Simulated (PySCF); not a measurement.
In$_{2}$: single-point calculation

In$_{2}$, multiplicity 3, computed with ROKS-pbesol/sbkjc (PySCF 2.14.0).

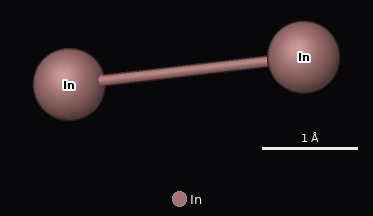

*The structure (ball-and-stick view, seen at a tilt). Sticks mark near contacts.*

Bond lengths as drawn: In–In 2.78 Å.

## Input file
```python
from pyscf import gto, dft

mol = gto.M(
    atom='In 0 0 0; In 0 0 2.78',
    basis='sbkjc',
    ecp={'In': 'sbkjc'},
    charge=0,
    spin=2,
    symmetry=True,
    verbose=3,
)
mf = dft.ROKS(mol, xc='pbesol')
mf.kernel()
mf.dip_moment()
print('orbital energies (hartree):', mf.mo_energy[..., max(0, mol.nelec[1]-3):mol.nelec[0]+3].round(4))
```

Machine: 1 CPU thread, shared host.

Run as:
```bash
OMP_NUM_THREADS=1 python input.py
```

## Output
```
converged SCF energy = -377.851882206579
Dipole moment(X, Y, Z, Debye):  0.00000,  0.00000, -0.00000
orbital energies (hartree): [-0.6645 -0.3428 -0.2535 -0.1072 -0.1072 -0.1155 -0.038  -0.038 ]
```

## Results in brief

```tsv
quantity	value
outcome	converged
SCF energy	−377.851882 hartree
dipole moment	0.00 D
wall time	9 s
```

Hardware used: one thread of Arm Neoverse N1. The machine was shared with other jobs.
